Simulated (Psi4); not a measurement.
## Interaction calculation, with input and output: C$_{2}$HCl (part 1 of 2)

C$_{2}$HCl, SMILES [C]#[C].Cl, computed with wB97M-V/aug-cc-pVDZ, RKS (Psi4 1.11).

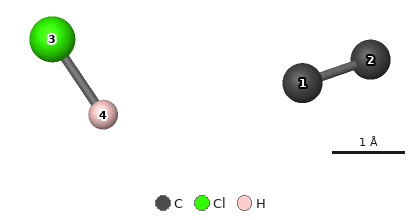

Fig. 1: The input geometry (ball-and-stick view, seen on its broad side; atoms are numbered from 1 in the order of the input). Bond lengths as drawn: Cl–H 1.28 Å and C–C 1.16 Å.

### The input (input.inp)
```
memory 1600 mb

molecule molecule1 {
  0 1
  C      0.000000     0.000000    -0.580380
  C      0.000000     0.000000     0.580380
  --
  0 1
  Cl     0.370740    -2.579680    -3.073820
  H     -0.591580    -1.796120    -2.765160
  symmetry c1
  no_reorient
  no_com
}


E, wfn = energy('wb97m-v/aug-cc-pVDZ', bsse_type=['cp', 'nocp'], return_wfn=True)
```

Launched with:
```bash
psi4 input.inp input.out -n 1
```

### What the program printed
```
Psi4 1.11 release

  //>>>>>>>>>>>>>>>>>>>>>>>>>>>>>>>>>>>//
  //   ManyBody Setup: N-Body Levels 2 //
  //<<<<<<<<<<<<<<<<<<<<<<<<<<<<<<<<<<<//

    Model chemistry "(auto)" (§A):          5
        Number of 1-body computations:      4 (nocp: 2, cp: 2, vmfc_compute: 0)
        Number of 2-body computations:      1 (nocp: 1, cp: 1, vmfc_compute: 0)

    -----------------------------------------------------------------------
                               Psi4 1.11 release

    h
    h
    h

    -----------------------------------------------------------------------

    Memory:     1.5 GiB
    Threads:    1
                ecpint, einsums, f̶o̶r̶t̶e̶, gauxc, gcp, g̶d̶m̶a̶, geometric, g̶p̶u̶_̶d̶f̶c̶c̶,
                i̶n̶t̶e̶g̶r̶a̶t̶o̶r̶x̶x̶, i̶p̶i̶, libefp, m̶d̶i̶, m̶p̶2̶d̶, m̶r̶c̶c̶, ooo,
                o̶p̶e̶n̶f̶e̶r̶m̶i̶o̶n̶p̶s̶i̶4̶, pcmsolver, p̶s̶i̶4̶f̶o̶c̶k̶c̶i̶, p̶s̶i̶x̶a̶s̶,
                p̶y̶e̶i̶n̶s̶u̶m̶s̶, r̶e̶s̶p̶, s̶i̶m̶i̶n̶t̶, s̶n̶s̶m̶p̶2̶,
                v̶2̶r̶d̶m̶_̶c̶a̶s̶s̶c̶f̶

   => Loading Basis Set <=

    Name: AUG-CC-PVDZ
    Role: ORBITAL
    Keyword: BASIS

         ---------------------------------------------------------
                                   SCF
                              RKS Reference
                        1 Threads,   1525 MiB Core
         ---------------------------------------------------------

  ==> Geometry <==

    Molecular point group: c1
    Full point group: D_inf_h

    Geometry (in Bohr), charge = 0, multiplicity = 1:

       Center              X                  Y                   Z               Mass
    ------------   -----------------  -----------------  -----------------  -----------------
         C            0.000000000000     0.000000000000    -1.096759248693    12.000000000000
         C            0.000000000000     0.000000000000     1.096759248693    12.000000000000

  Running in c1 symmetry.

  Rotational constants: A = ************  B =      2.08526  C =      2.08526 [cm^-1]
  Rotational constants: A = ************  B =  62514.54597  C =  62514.54597 [MHz]
  Nuclear repulsion =   16.411988338778254

  Charge       = 0
  Multiplicity = 1
  Electrons    = 12
  Nalpha       = 6
  Nbeta        = 6

  ==> Algorithm <==

  SCF Algorithm Type is DF.
  DIIS enabled.
  MOM disabled.
  Fractional occupation disabled.
  Guess Type is SAD.
  Energy threshold   = 1.00e-06
  Density threshold  = 1.00e-06
  Integral threshold = 1.00e-12

  ==> Primary Basis <==

  Basis Set: AUG-CC-PVDZ
    Blend: AUG-CC-PVDZ
    Number of shells: 18
    Number of basis functions: 46
    Number of Cartesian functions: 50
    Spherical Harmonics?: true
    Max angular momentum: 2

  ==> DFT Potential <==

   => LibXC <=

    Version 7.1.2

   => Composite Functional: WB97M-V <=

    wB97M-V Hyb-GGA Exchange-Correlation Functional

    Deriv               =              1
    GGA                 =           TRUE
    Meta                =           TRUE

    Exchange Hybrid     =           TRUE
    MP2 Hybrid          =          FALSE

   => Exchange-Correlation Functionals <=

    1.0000   wB97M-V exchange-correlation functional

   => Exact (HF) Exchange <=

    0.8500            HF,LR [omega = 0.3000]
    0.1500               HF

   => LibXC Density Thresholds  <==

    XC_HYB_MGGA_XC_WB97M_V:  1.00E-13

   => VV10 Non-Local Parameters <=

    VV10 B              =     6.0000E+00
    VV10 C              =     1.0000E-02

   => Molecular Quadrature <=

    Radial Scheme          =       TREUTLER
    Pruning Scheme         =           NONE
    Nuclear Scheme         =       TREUTLER

    Blocking Scheme        =         OCTREE
    BS radius alpha        =              1
    Pruning alpha          =              1
    Radial Points          =             75
    Spherical Points       =            302
    Total Points           =          44636
    Total Blocks           =            414
    Max Points             =            255
    Max Functions          =             46
    Weights Tolerance      =       1.00E-15

   => Loading Basis Set <=

    Name: (AUG-CC-PVDZ AUX)
    Role: JKFIT
    Keyword: DF_BASIS_SCF

  ==> Integral Setup <==

  DFHelper Memory: AOs need 0.009 GiB; user supplied 0.970 GiB.
  SCF_SUBTYPE=INCORE selected. In-core MEM_DF algorithm will be used.
  Using in-core AOs.

  ==> MemDFJK: Density-Fitted J/K Matrices <==

    J tasked:                   Yes
    K tasked:                   Yes
    wK tasked:                  Yes
    Omega:                3.000E-01
    Memory [MiB]:               993
    Algorithm:                 Core
    Schwarz Cutoff:           1E-12
    Mask sparsity (%):       0.0000
    Fitting Condition:        1E-10

   => Auxiliary Basis Set <=

  Basis Set: (AUG-CC-PVDZ AUX)
    Blend: AUG-CC-PVDZ-JKFIT
    Number of shells: 56
    Number of basis functions: 172
    Number of Cartesian functions: 202
    Spherical Harmonics?: true
    Max angular momentum: 3

  Cached 100.0% of DFT collocation blocks in 0.148 [GiB].

  Minimum eigenvalue in the overlap matrix is 1.4426742972E-04.
  Reciprocal condition number of the overlap matrix is 3.3445472238E-05.
    Using symmetric orthogonalization.

  ==> Pre-Iterations <==

  SCF Guess: Superposition of Atomic Densities via on-the-fly atomic UHF (no occupation information).

   -------------------------
    Irrep   Nso     Nmo
   -------------------------
     A         46      46
   -------------------------
    Total      46      46
   -------------------------

  ==> Iterations <==

                           Total Energy        Delta E     RMS |[F,P]|

   @DF-RKS iter SAD:   -75.13117005460745   -7.51312e+01   0.00000e+00
   @DF-RKS iter   1:   -75.79216499241875   -6.60995e-01   6.19585e-03 DIIS/ADIIS
   @DF-RKS iter   2:   -75.83391165984068   -4.17467e-02   2.72810e-03 DIIS/ADIIS
   @DF-RKS iter   3:   -75.84243169654617   -8.52004e-03   1.89692e-04 DIIS/ADIIS
   @DF-RKS iter   4:   -75.84254434589486   -1.12649e-04   4.03766e-05 DIIS
   @DF-RKS iter   5:   -75.84254841018468   -4.06429e-06   3.94652e-06 DIIS
   @DF-RKS iter   6:   -75.84254845988423   -4.96996e-08   4.00936e-07 DIIS
  Energy and wave function converged.

  ==> Post-Iterations <==

   Electrons on quadrature grid:
      Ntotal   =   11.9999998860 ; deviation = -1.140e-07

    Orbital Energies [Eh]
    ---------------------

    Doubly Occupied:

       1A    -10.454837     2A    -10.451607     3A     -0.937618
       4A     -0.483049     5A     -0.441512     6A     -0.441512

    Virtual:

       7A     -0.171866     8A      0.050905     9A      0.078636
      10A      0.080481    11A      0.080481    12A      0.085844
      13A      0.085844    14A      0.122153    15A      0.172554
      16A      0.172554    17A      0.217911    18A      0.371410
      19A      0.371410    20A      0.424248    21A      0.472194
      22A      0.493466    23A      0.493466    24A      0.540260
      25A      0.540261    26A      0.580518    27A      0.580518
      28A      0.629310    29A      0.677786    30A      0.677786
      31A      0.695170    32A      0.925700    33A      0.925700
      34A      1.009393    35A      1.240815    36A      1.376398
      37A      1.376399    38A      1.460037    39A      1.460037
      40A      1.716024    41A      1.716026    42A      1.979694
      43A      2.016083    44A      2.016083    45A      2.057226
      46A      2.481187

    Final Occupation by Irrep:
              A
    DOCC [     6 ]
    NA   [     6 ]
    NB   [     6 ]

  @DF-RKS Final Energy:   -75.84254845988423

   => Energetics <=

    Nuclear Repulsion Energy =             16.4119883387782544
    One-Electron Energy =                -133.3363176222571269
    Two-Electron Energy =                  48.5944964433058999
    DFT Exchange-Correlation Energy =      -7.5630471562150889
    Empirical Dispersion Energy =           0.0000000000000000
    VV10 Nonlocal Energy =                  0.0503315365038283
    Total Energy =                        -75.8425484598842274

Computation Completed

Properties will be evaluated at   0.000000,   0.000000,   0.000000 [a0]

Properties computed using the SCF density matrix

 Multipole Moments:

 ------------------------------------------------------------------------------------
     Multipole            Electronic (a.u.)      Nuclear  (a.u.)        Total (a.u.)
 ------------------------------------------------------------------------------------

 L = 1.  Multiply by 2.5417464519 to convert [e a0] to [Debye]
 Dipole X            :          0.0000000            0.0000000            0.0000000
 Dipole Y            :          0.0000000            0.0000000            0.0000000
 Dipole Z            :         -0.0000006            0.0000000           -0.0000006
 Magnitude           :                                                    0.0000006

 ------------------------------------------------------------------------------------

	total time  =          4 seconds =       0.07 minutes

    Psi4 run time: 0:00:03.41

    -----------------------------------------------------------------------
                               Psi4 1.11 release

    h
    h
    h

    -----------------------------------------------------------------------

    Memory:     1.5 GiB
    Threads:    1
                ecpint, einsums, f̶o̶r̶t̶e̶, gauxc, gcp, g̶d̶m̶a̶, geometric, g̶p̶u̶_̶d̶f̶c̶c̶,
                i̶n̶t̶e̶g̶r̶a̶t̶o̶r̶x̶x̶, i̶p̶i̶, libefp, m̶d̶i̶, m̶p̶2̶d̶, m̶r̶c̶c̶, ooo,
                o̶p̶e̶n̶f̶e̶r̶m̶i̶o̶n̶p̶s̶i̶4̶, pcmsolver, p̶s̶i̶4̶f̶o̶c̶k̶c̶i̶, p̶s̶i̶x̶a̶s̶,
                p̶y̶e̶i̶n̶s̶u̶m̶s̶, r̶e̶s̶p̶, s̶i̶m̶i̶n̶t̶, s̶n̶s̶m̶p̶2̶,
                v̶2̶r̶d̶m̶_̶c̶a̶s̶s̶c̶f̶

  ==> Geometry <==

    Molecular point group: c1
    Full point group: C1

    Geometry (in Bohr), charge = 0, multiplicity = 1:

       Center              X                  Y                   Z               Mass
    ------------   -----------------  -----------------  -----------------  -----------------
         CL           0.700597063752    -4.874888691321    -5.808677958955    34.968852682000
         H           -1.117924181298    -3.394174888457    -5.225395093071     1.007825032230

  Running in c1 symmetry.

  Rotational constants: A =     17.85723  B =      0.02915  C =      0.02910 [cm^-1]
  Rotational constants: A = 535346.41356  B =    873.93495  C =    872.51061 [MHz]
  Nuclear repulsion =    7.034799552435518

  Charge       = 0
  Multiplicity = 1
  Electrons    = 18
  Nalpha       = 9
  Nbeta        = 9

  ==> Primary Basis <==

  Basis Set: AUG-CC-PVDZ
    Blend: AUG-CC-PVDZ
    Number of shells: 16
    Number of basis functions: 36
    Number of Cartesian functions: 38
    Spherical Harmonics?: true
    Max angular momentum: 2

   => Molecular Quadrature <=

    Radial Scheme          =       TREUTLER
    Pruning Scheme         =           NONE
    Nuclear Scheme         =       TREUTLER

    Blocking Scheme        =         OCTREE
    BS radius alpha        =              1
    Pruning alpha          =              1
    Radial Points          =             75
    Spherical Points       =            302
    Total Points           =          44285
    Total Blocks           =            397
    Max Points             =            255
    Max Functions          =             36
    Weights Tolerance      =       1.00E-15

  ==> Integral Setup <==

  DFHelper Memory: AOs need 0.005 GiB; user supplied 1.004 GiB.
  SCF_SUBTYPE=INCORE selected. In-core MEM_DF algorithm will be used.
  Using in-core AOs.

  ==> MemDFJK: Density-Fitted J/K Matrices <==

    J tasked:                   Yes
    K tasked:                   Yes
    wK tasked:                  Yes
    Omega:                3.000E-01
    Memory [MiB]:              1027
    Algorithm:                 Core
    Schwarz Cutoff:           1E-12
    Mask sparsity (%):       0.0000
    Fitting Condition:        1E-10

   => Auxiliary Basis Set <=

  Basis Set: (AUG-CC-PVDZ AUX)
    Blend: AUG-CC-PVDZ-JKFIT
    Number of shells: 52
    Number of basis functions: 160
    Number of Cartesian functions: 185
    Spherical Harmonics?: true
    Max angular momentum: 3

  Cached 100.0% of DFT collocation blocks in 0.114 [GiB].

  Minimum eigenvalue in the overlap matrix is 2.2764275676E-03.
  Reciprocal condition number of the overlap matrix is 5.5621837747E-04.
    Using symmetric orthogonalization.

  ==> Pre-Iterations <==

  SCF Guess: Superposition of Atomic Densities via on-the-fly atomic UHF (no occupation information).

   -------------------------
    Irrep   Nso     Nmo
   -------------------------
     A         36      36
   -------------------------
    Total      36      36
   -------------------------

  ==> Iterations <==

                           Total Energy        Delta E     RMS |[F,P]|

   @DF-RKS iter SAD:  -460.62717890857363   -4.60627e+02   0.00000e+00
   @DF-RKS iter   1:  -460.76191721844867   -1.34738e-01   4.89818e-03 DIIS/ADIIS
   @DF-RKS iter   2:  -460.77648929986395   -1.45721e-02   2.95618e-03 DIIS/ADIIS
   @DF-RKS iter   3:  -460.78234311952338   -5.85382e-03   1.70823e-04 DIIS/ADIIS
   @DF-RKS iter   4:  -460.78239617758493   -5.30581e-05   4.14913e-05 DIIS
   @DF-RKS iter   5:  -460.78239903156822   -2.85398e-06   1.22334e-05 DIIS
   @DF-RKS iter   6:  -460.78239918445581   -1.52888e-07   1.29187e-06 DIIS
   @DF-RKS iter   7:  -460.78239918815171   -3.69590e-09   1.52838e-07 DIIS
  Energy and wave function converged.

  ==> Post-Iterations <==

   Electrons on quadrature grid:
      Ntotal   =   18.0000000379 ; deviation = 3.789e-08

    Final Occupation by Irrep:
              A
    DOCC [     9 ]
    NA   [     9 ]
    NB   [     9 ]

  @DF-RKS Final Energy:  -460.78239918815171

   => Energetics <=

    Nuclear Repulsion Energy =              7.0347995524355182
    One-Electron Energy =                -649.7668726973881803
    Two-Electron Energy =                 203.8814100483627101
    DFT Exchange-Correlation Energy =     -22.0081321920777562
    Empirical Dispersion Energy =           0.0000000000000000
    VV10 Nonlocal Energy =                  0.0763961005160399
    Total Energy =                       -460.7823991881517145

Computation Completed

Properties will be evaluated at   0.000000,   0.000000,   0.000000 [a0]

Properties computed using the SCF density matrix

 Multipole Moments:

 ------------------------------------------------------------------------------------
     Multipole            Electronic (a.u.)      Nuclear  (a.u.)        Total (a.u.)
 ------------------------------------------------------------------------------------

 L = 1.  Multiply by 2.5417464519 to convert [e a0] to [Debye]
 Dipole X            :        -11.1342872           10.7922259           -0.3420613
 Dipole Y            :         86.5458029          -86.2672826            0.2785202
 Dipole Z            :        104.0826351         -103.9729204            0.1097147
 Magnitude           :                                                    0.4545512
```

The Psi4 run behind this (4 atoms in its input) needed 56 s of wall time on one thread of AMD EPYC 9B45 (Zen 5). The host was shared with other jobs.
